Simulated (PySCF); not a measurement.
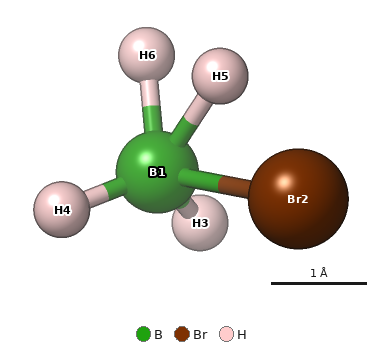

The structure as given in the input (ball-and-stick view, seen at a tilt; atoms are numbered from 1 in the order of the input). Bond lengths as drawn: B–Br 2.18 Å and B–H 1.17 to 1.34 Å.

Frequency calculation, with input and output: BH$_{4}$Br

BH$_{4}$Br, computed with RKS PBE0-D4/def2-SVP, density fitting (PySCF 2.14.0).

## The input
```python
import json, numpy as np
from pyscf import gto, scf, dft, mp, cc
EV, BOHR = 27.211386245988, 0.529177210903
mol = gto.M(atom="""
B -0.169800 -0.342500 0.001700
Br -0.448500 1.810400 -0.168700
H -0.753600 -0.648300 0.973700
H -0.515600 -0.776400 -1.033200
H 0.835900 0.542300 0.064400
H 1.051700 -0.585500 0.162200
""", basis="def2-svp", charge=0, spin=0, max_memory=7225, verbose=0)
def mean_field(mol, dm=None):
    mf = dft.RKS(mol, xc="pbe0").density_fit()
    mf.conv_tol = 1e-9; mf.grids.level = 4
    mf.kernel(dm0=dm)
    if not mf.converged: mf = mf.newton().run(mf.mo_coeff, mf.mo_occ)
    assert mf.converged
    return mf
def d4(mol):
    from pyscf.dispersion.dftd4 import DFTD4Dispersion
    real = gto.M(atom=[(mol.atom_pure_symbol(i), mol.atom_coord(i)) for i in range(6)], unit='B', charge=mol.charge, spin=None, basis='def2-svp', verbose=0)
    r = DFTD4Dispersion(real, xc="pbe0", atm=True).get_dispersion(grad=True); return r["energy"], r["gradient"]
def energy_and_gradient(mol, dm=None):
    mf = mean_field(mol, dm); e, g = d4(mol)
    return mf, (mf.e_tot + e) * EV, (mf.nuc_grad_method().kernel()[:6] + g) * EV / BOHR
out = {}
from pyscf.hessian import thermo
mf = mean_field(mol); n = mol.natm; h = mf.Hessian().kernel(); x0 = mol.atom_coords()
for i in range(n):
    for a in range(3):
        g = []
        for s in (1, -1):
            x = x0.copy(); x[i, a] += s * 0.005; g.append(d4(mol.set_geom_(x, unit='B', inplace=False))[1])
        h[i, :, a, :] += (g[0] - g[1]) / 0.01
for i in range(n): h[i, i] -= h[i].sum(0)  # translational sum rule: the analytic Hessian lacks the grid's response
w = thermo.harmonic_analysis(mol, h, imaginary_freq=False)['freq_wavenumber']; r = w[w > 0] * 1.239842e-4; T = [298.15, 498.15, 698.15, 898.15]
print("Vibrations: " + " ".join(f"{a:.2f}" for a in w) + f" cm⁻¹, zero-point energy {r.sum() / 2:.6f} eV")
A = [r.sum() / 2 + 8.617333e-5 * t * np.log(1 - np.exp(-r / 8.617333e-5 / t)).sum() for t in T]
out.update(energy=(mf.e_tot + d4(mol)[0]) * EV, converged=True, hessian=(h.transpose(0, 2, 1, 3).reshape(3 * n, -1) * EV / BOHR**2).round(5).tolist(), temperatures=T, free_energy=A)
out['s2'] = mf.spin_square()[0]; out['nelec'] = mol.nelec
print(f"Total energy {out['energy']:.6f} eV, <S^2> {out['s2']:.4f}")
json.dump(out, open("out.json", "w"), default=float)
```

Hardware: 4 threads of Oxide Virtual Turin-like, 27 GiB of memory available, shared host.

Launched with:
```bash
OMP_NUM_THREADS=4 python run.py
```

## What the program printed
```
Vibrations: -850.82 480.41 637.79 790.90 850.88 947.02 1061.75 1186.94 2003.31 2412.97 2794.59 2903.73 cm⁻¹, zero-point energy 0.996231 eV
Total energy -70768.220041 eV, <S^2> 0.0000
```

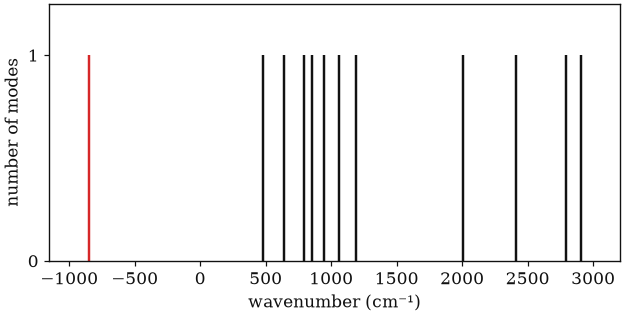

Harmonic vibrational wavenumbers from the force constants; neighbouring modes closer than 17 cm⁻¹ are counted in one stick, and imaginary ones are drawn at negative wavenumbers. 12 modes from 851i to 2904 cm⁻¹, 1 imaginary beyond 8i (851i cm⁻¹): a first-order saddle point, if the geometry is stationary.

## Results in brief

```json
{"quantity": "outcome", "value": "converged"}
{"quantity": "total energy", "value": "−70768.2200 eV"}
{"quantity": "wall time", "value": "27 s (CPU time 95 s)"}
{"quantity": "peak memory", "value": "0.93 GiB"}
```
